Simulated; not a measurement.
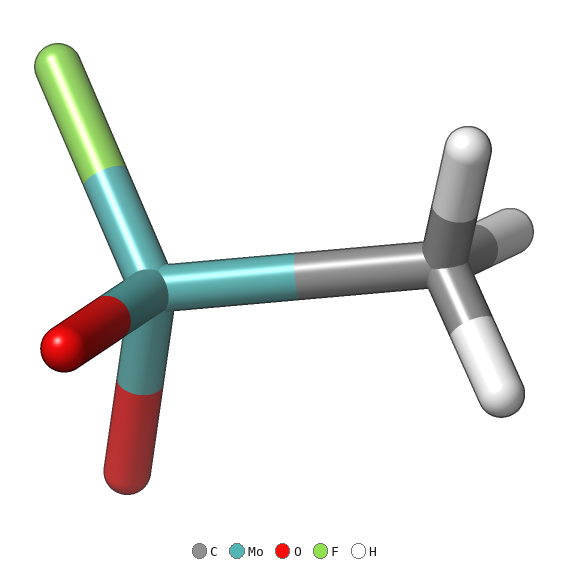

The structure as it stands in the input.

Input file:

```yaml
crystal:
  periodic: [false, false, false]
  atoms:
    - {symbol: C, position_ang: [-1.012132, -0.026722, 0.394839]}
    - {symbol: Mo, position_ang: [0.934363, 0.007941, -0.369857]}
    - {symbol: O, position_ang: [1.754768, -1.196035, 0.445625]}
    - {symbol: O, position_ang: [0.792826, -0.445584, -1.970446]}
    - {symbol: F, position_ang: [1.668832, 1.685492, -0.141400]}
    - {symbol: H, position_ang: [-1.461406, -1.012753, 0.263293]}
    - {symbol: H, position_ang: [-0.974183, 0.213565, 1.461182]}
    - {symbol: H, position_ang: [-1.610769, 0.716897, -0.139036]}
basis:
  gaussian: {orbitals: def2-SVP}
magnetization: {spin_polarized: true, initial_magnetization: 0}
hamiltonian: {xc: {name: revPBE}, dispersion: d3bjatm}
md: {timestep: 0.5 fs, n_steps: 30, ensemble: nvt_nose_hoover, temperature: 1500, initial_velocities: maxwell_boltzmann, seed: 124}
```

Command:

```sh
dft run in.yaml --threads 4 --pin off --events-out ev --progress --plain --max-ram 10444MiB
```

Result (its end):

```
mean field -9749.46562106 eV, -358.2862531488 hartree, gradient 1.8e-5 eV, S^2 0.000000; 1 other end points of the search recorded, 0 dependent functions left out
the calculation of the forces begins
reference -9749.46570800 eV, -358.2862563437 hartree; 24, 24 occupied and 78, 78 virtual orbitals, 1069 factors
md step    30: t =    15.00 fs  T =   809.4 K  F+E_penalty+E_count = -9749.87729328 eV  E_kin = 0.627726 eV  conserved = -9749.25246861 eV  (37 SCF iters, 13 dispersion substeps)
Total energy: -9749.87738022 eV, -358.3013850189 hartree
Atom 0 at    -1.060949    -0.089598     0.482800 Å, force     1.576719    -0.181601     0.947485 eV/Å
Atom 1 at     0.977263     0.034191    -0.441502 Å, force    -2.231921    -3.080582     1.213729 eV/Å
Atom 2 at     1.644135    -1.155847     0.638887 Å, force    -0.468598     0.981550    -1.819864 eV/Å
Atom 3 at     0.688957    -0.546681    -2.044455 Å, force     0.779413     0.483104     1.122968 eV/Å
Atom 4 at     1.660531     1.658245     0.028422 Å, force     0.551886     1.362557    -0.196787 eV/Å
Atom 5 at    -1.460231    -1.142650     0.431019 Å, force     0.336136     0.608333    -0.010809 eV/Å
Atom 6 at    -0.682565     0.136568     1.536304 Å, force    -0.449257    -0.444865    -0.579450 eV/Å
Atom 7 at    -1.844458     0.654615     0.296218 Å, force    -0.094378     0.271505    -0.677271 eV/Å
Dipole moment:    -0.250872     0.296679     0.126158 e Å
```

The run converged.

The calculation behind this (8 atoms in its input) took 55 s on 4 threads of Arm Neoverse V1. The host was shared, so the time is rough. The program was a development build.
